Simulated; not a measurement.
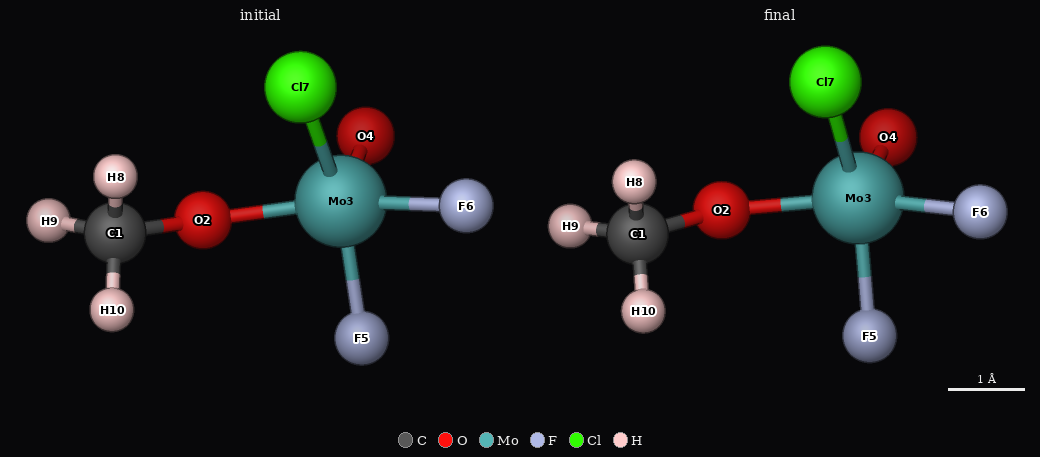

The structure of CH₃ClF₂MoO₂ before (left) and after (right) a relaxation, at one scale.

Style: ball-and-stick. Shown from a free direction.

The start comes from PBE-D4/def2-SVP.

Method: RKS PBE0-D4/def2-TZVP.

The input:
```yaml
crystal:
  periodic: [false, false, false]
  atoms:
    - {symbol: C, position_ang: [0.567352, -1.624271, -0.283734]}
    - {symbol: O, position_ang: [-0.391676, -0.627733, -0.070629]}
    - {symbol: Mo, position_ang: [-0.610697, 1.196908, 0.176361]}
    - {symbol: O, position_ang: [-1.991591, 1.251209, 1.117666]}
    - {symbol: F, position_ang: [-1.079512, 1.388854, -1.621388]}
    - {symbol: F, position_ang: [-0.126183, 2.995652, 0.075938]}
    - {symbol: Cl, position_ang: [1.233100, 1.020947, 1.599111]}
    - {symbol: H, position_ang: [1.414468, -1.448459, 0.421728]}
    - {symbol: H, position_ang: [0.115225, -2.617285, -0.086485]}
    - {symbol: H, position_ang: [0.952515, -1.587021, -1.325669]}
basis:
  gaussian: {orbitals: def2-TZVP}
hamiltonian: {xc: pbe0, dispersion: d4}
relax: {f_tol: 0.005, max_steps: 150}
```

Run as
```bash
dft run in.yaml --threads 4 --pin off --events-out ev --progress --plain --max-ram 11315MiB
```

Question: What changed between the two?

Answer: The largest move after the best rigid fit is that of F5, 0.18 Å. Largest moves by element: F 0.18 Å, H 0.17 Å, O 0.14 Å, Cl 0.11 Å, Mo 0.06 Å, C 0.04 Å. Among the contacts that change: Mo3–Cl7 2.336 → 2.299 Å, O2–Mo3 1.854 → 1.827 Å, Mo3–O4 1.672 → 1.646 Å, C1–H8 1.116 → 1.096 Å. Among the angles between lasting bonds that change: C1–O2–Mo3 143.3° → 139.8°. After 13 accepted moves (16 points after the start) the energy has fallen by 0.082 eV. Largest force component: 1.4 eV/Å at the start, 0.0013 eV/Å at the end. The line search rejected the trial steps at points 4, 11, 15 of the run, counted from 0. The run took 2.1 min on 4 threads of Arm Neoverse V1, on a shared host.
